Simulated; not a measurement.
# Calculations on C$_{2}$H$_{10}$ClNSi$_{2}$

Part 1: Relaxation

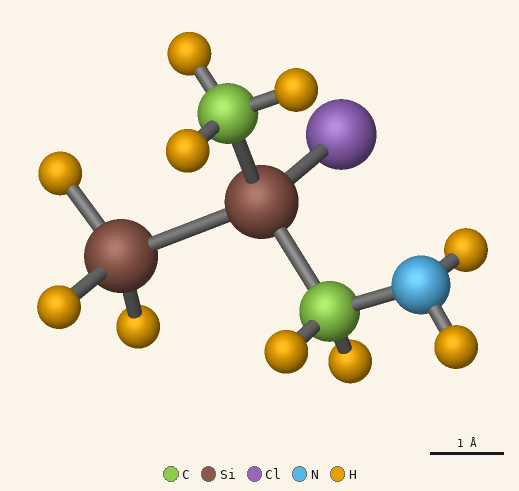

This is the input geometry for a relaxation of C2H10ClNSi2. A ball-and-stick model, seen at a tilt.

The run was meant to prepare an end point of a later path (torsion) calculation, from a guessed geometry; whether the relaxed structure still is that end point isn't judged here.

All numbers below come from RKS B3LYP/STO-3G.

Input file:
```yaml
crystal:
  periodic: [false, false, false]
  atoms:
    - { symbol: C, position_ang: [-0.263, -1.3112, 1.4442] }
    - { symbol: Si, position_ang: [-0.0537, -0.4945, -0.2291] }
    - { symbol: Si, position_ang: [2.1647, -0.5693, -0.7713] }
    - { symbol: Cl, position_ang: [-1.0771, -1.5228, -1.6276] }
    - { symbol: C, position_ang: [-0.5787, 1.2963, -0.2979] }
    - { symbol: "N", position_ang: [-1.9943, 1.4715, 0.0781] }
    - { symbol: H, position_ang: [0.0486, -2.3067, 1.449] }
    - { symbol: H, position_ang: [-1.3314, -1.2384, 1.7043] }
    - { symbol: H, position_ang: [0.2434, -0.7138, 2.2542] }
    - { symbol: H, position_ang: [2.6953, -1.9719, -0.7432] }
    - { symbol: H, position_ang: [2.9671, 0.1965, 0.2719] }
    - { symbol: H, position_ang: [2.4592, 0.0496, -2.0744] }
    - { symbol: H, position_ang: [-0.4677, 1.7478, -1.2954] }
    - { symbol: H, position_ang: [-0.0043, 1.899, 0.441] }
    - { symbol: H, position_ang: [-2.5835, 0.9692, -0.6093] }
    - { symbol: H, position_ang: [-2.2477, 2.4758, 0.0499] }
basis:
  gaussian: { orbitals: STO-3G }
hamiltonian:
  xc: b3lyp
relax:
  f_tol: 0.015
  max_steps: 40
output:
  orbitals: {}
```

Run as
```bash
dft run input.yaml --threads 1 --pin off --max-ram 2048MiB --backend cpu --events-out ev --progress --plain --runs-dir out
```

Q: What does the optimiser find from here?

A: The energy falls by 0.648 eV in 8 geometry steps. The largest force component goes from 3.6 to 0.0057 eV/Å. The atom that moves furthest after the best rigid fit is H8 (0.21 Å). By element the largest moves are H 0.21 Å, N 0.15 Å, Si 0.15 Å, C 0.11 Å, Cl 0.07 Å. Some distances before and after: Si2–Cl4 2.015 → 2.133 Å, Si3–H11 1.523 → 1.445 Å, Si3–H10 1.500 → 1.444 Å, C1–H7 1.043 → 1.097 Å. Bond angles that change, for instance: N6–C5–H13 106.2° → 113.4°, H15–N6–H16 108.2° → 102.0°, C1–Si2–Si3 107.8° → 113.8°.

Step by step:

```
step  E − E(0), eV  largest force component, eV/Å
   0        0.0000                         3.6352
   1       -0.5605                         1.1325
   2       -0.6304                         0.3745
   3       -0.6429                         0.2146
   4       -0.6469                         0.0981
   5       -0.6479                         0.0400
   6       -0.6482                         0.0286
   7       -0.6483                         0.0155
   8       -0.6483                         0.0057
```

Final geometry:

```xyz
16

C    -0.3146   -1.2198    1.4672
Si    0.0748   -0.4340   -0.1947
Si    2.2636   -0.5844   -0.7914
Cl   -1.1017   -1.4570   -1.6509
C    -0.5839    1.3453   -0.2353
N    -2.0632    1.3484    0.1343
H    -0.1522   -2.3049    1.4510
H    -1.3607   -1.0296    1.7385
H     0.3219   -0.7918    2.2534
H     2.6943   -1.9624   -0.8145
H     3.0713    0.1334    0.1683
H     2.4789   -0.0032   -2.0956
H    -0.3747    1.8135   -1.2195
H    -0.0521    1.9466    0.5239
H    -2.5391    0.8294   -0.6617
H    -2.3858    2.3473   -0.0287
```

After the run, drawn alike:

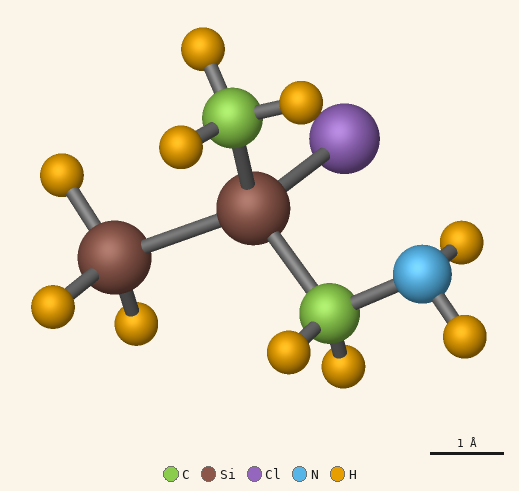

Limits of the set-up: STO-3G is a minimal basis, so the numbers are rough.

Part 2: Relaxation

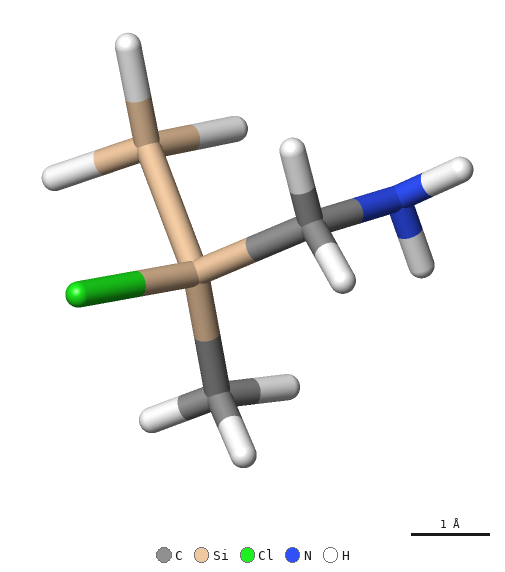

This is the input geometry for a relaxation of C2H10ClNSi2. Style: stick. Shown at a tilt.

The run was meant to prepare an end point of a later path (torsion) calculation, from a guessed geometry; whether the relaxed structure still is that end point isn't judged here.

All numbers below come from an electronic-structure code, RKS B3LYP/STO-3G.

Input file:
```yaml
crystal:
  periodic: [false, false, false]
  atoms:
    - { symbol: C, position_ang: [-0.263, -1.3112, 1.4442] }
    - { symbol: Si, position_ang: [-0.0537, -0.4945, -0.2291] }
    - { symbol: Si, position_ang: [2.1647, -0.5693, -0.7713] }
    - { symbol: Cl, position_ang: [-1.0771, -1.5228, -1.6276] }
    - { symbol: C, position_ang: [-0.5787, 1.2963, -0.2979] }
    - { symbol: "N", position_ang: [0.21412, 2.13962, 0.61657] }
    - { symbol: H, position_ang: [0.0486, -2.3067, 1.449] }
    - { symbol: H, position_ang: [-1.3314, -1.2384, 1.7043] }
    - { symbol: H, position_ang: [0.2434, -0.7138, 2.2542] }
    - { symbol: H, position_ang: [2.6953, -1.9719, -0.7432] }
    - { symbol: H, position_ang: [2.9671, 0.1965, 0.2719] }
    - { symbol: H, position_ang: [2.4592, 0.0496, -2.0744] }
    - { symbol: H, position_ang: [-1.63312, 1.45493, -0.02549] }
    - { symbol: H, position_ang: [-0.39718, 1.71645, -1.31263] }
    - { symbol: H, position_ang: [0.04441, 1.82403, 1.58795] }
    - { symbol: H, position_ang: [-0.08717, 3.128, 0.53938] }
basis:
  gaussian: { orbitals: STO-3G }
hamiltonian:
  xc: b3lyp
relax:
  f_tol: 0.015
  max_steps: 40
output:
  orbitals: {}
```

Launched with:
```bash
dft run input.yaml --threads 1 --pin off --max-ram 2048MiB --backend cpu --events-out ev --progress --plain --runs-dir out
```

> What does the optimiser find from here?

Over 14 geometry steps the energy falls by 15.5 kcal/mol. Largest force component: 3.7 eV/Å at the start, 0.0083 eV/Å at the end. The atom that moves furthest after the best rigid fit is H11 (0.29 Å). By element the largest moves are H 0.29 Å, Si 0.14 Å, C 0.09 Å, N 0.06 Å, Cl 0.06 Å. Among the contacts that change: Si2–Cl4 2.015 → 2.131 Å, Si3–H11 1.523 → 1.445 Å, Si3–H10 1.500 → 1.445 Å, C1–H7 1.043 → 1.097 Å. Bond angles that change, for instance: N6–C5–H13 106.2° → 113.5°, H15–N6–H16 108.2° → 101.6°, C1–Si2–Si3 107.8° → 113.3°.

Step by step:

```tsv
step	E − E(0), kcal/mol	largest force component, eV/Å
0	0.00	3.6890
1	-13.32	1.1320
2	-15.06	0.4260
3	-15.35	0.2231
4	-15.42	0.0590
5	-15.43	0.0283
6	-15.44	0.0212
7	-15.44	0.0193
8	-15.45	0.0196
9	-15.45	0.0304
10	-15.46	0.0342
11	-15.46	0.0330
12	-15.46	0.0464
13	-15.47	0.0112
14	-15.47	0.0083
```

The structure at the end:

```xyz
16

C    -0.2904   -1.2258    1.4750
Si    0.0799   -0.4789   -0.2126
Si    2.2747   -0.6001   -0.7887
Cl   -1.0828   -1.5810   -1.6178
C    -0.5883    1.2979   -0.2826
N     0.2371    2.1685    0.6645
H    -0.0039   -2.2841    1.5161
H    -1.3595   -1.1582    1.7138
H     0.2672   -0.6970    2.2599
H     2.6594   -1.9750   -1.0083
H     3.0883   -0.0618    0.2767
H     2.5228    0.1517   -1.9962
H    -1.6763    1.3223   -0.0696
H    -0.4516    1.7007   -1.3005
H    -0.1308    1.9433    1.6355
H    -0.1304    3.1545    0.5207
```

After the run, drawn alike:

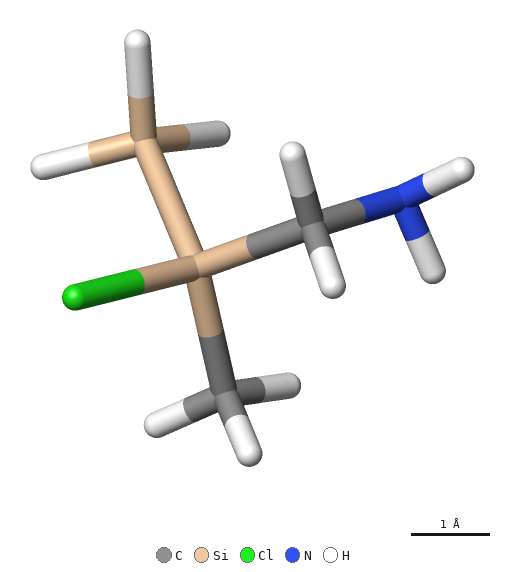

Limits of the set-up: STO-3G is a minimal basis, so the numbers are rough.

Part 3: Path

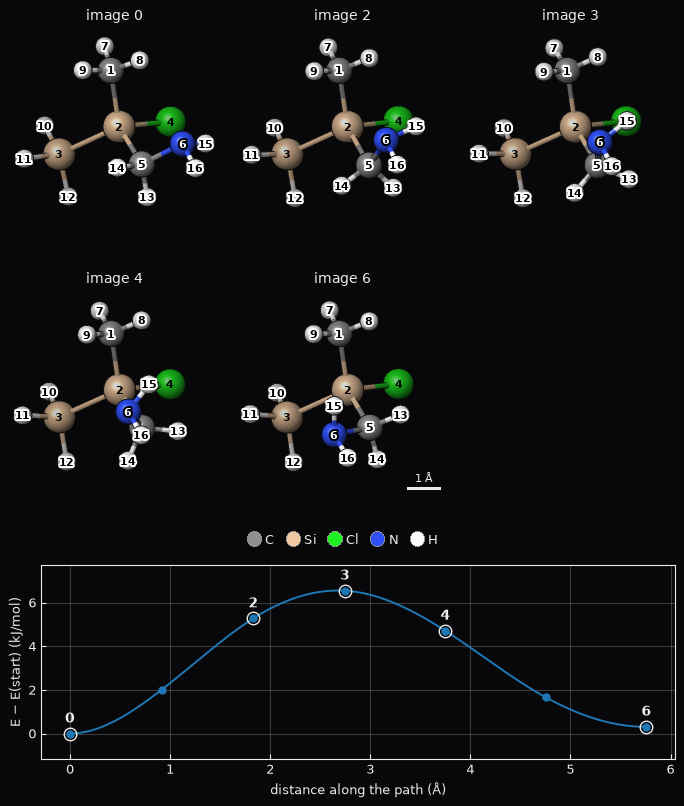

NEB run on C2H10ClNSi2. Images are numbered from 0 (start) to 6 (end). Style: ball-and-stick. Shown from a free direction.

The calculation used RKS B3LYP/STO-3G. Run with 5 movable images; climbing image; force threshold 0.03 eV/Å; iteration limit 60; starting path by image-dependent pair potential.

Describe the mechanism and the energy profile.

Answer. The highest point, image 3, lies 6.5 kJ/mol above the start and 6.2 kJ/mol above the end; the end is at +0.3 kJ/mol relative to the start. The motion is a rotation about the Si2–C5 bond by about 120°. No bond forms or breaks between the ends. The band converged in 5 iterations. The largest component of the band force went from 1.3 to 0.025 eV/Å. The climbing image converged on the top of the path. Its vibrational analysis gives one imaginary mode (60i cm⁻¹), as a transition state must have.

Limits of the set-up: STO-3G is a minimal basis, so the numbers are rough.

Wall time of the runs: B3LYP/STO-3G relaxation (2 runs, 16 atoms), 40 to 58 s each; B3LYP/STO-3G path search (16 atoms), 1.8 min; B3LYP/STO-3G vibrational analysis, 4 min. They ran on one thread of Intel Xeon Platinum 8488C (Sapphire Rapids). This isn't a like-for-like benchmark. The hosts were shared with other jobs. The program was a development build.
